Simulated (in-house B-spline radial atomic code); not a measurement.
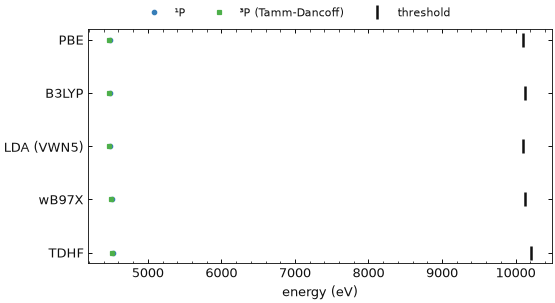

System: Rf⁷⁶⁺ in [Ar] 3d10. All runs are linear response, non-relativistic, without spin-orbit coupling, computed with an in-house B-spline radial code. The plot shows the lowest ¹P (full response) and ³P (Tamm-Dancoff) excitations, 3d→4p, by B3LYP, LDA (VWN5), PBE, TDHF and wB97X, with each method's ionisation threshold.

**How far do the methods spread?**

The ¹P energy runs from 4486 eV (PBE) to 4528 eV (TDHF), the ³P energy from 4472 eV (PBE) to 4514 eV (TDHF). The gap between the two (full singlet less Tamm-Dancoff triplet) is smallest for wB97X (13.3 eV) and largest for B3LYP (15.1 eV). The thresholds spread from 10.10 keV to 10.21 keV. Relativity, absent here, matters at this nuclear charge. Spin-orbit splitting, absent here, is large and would split and mix these terms.

Run times: 5 timed runs behind this needed 0.7 to 1.5 s of wall time each (median 1.1 s), on one thread of Arm Neoverse N1. The hosts were shared, so the times are rough.
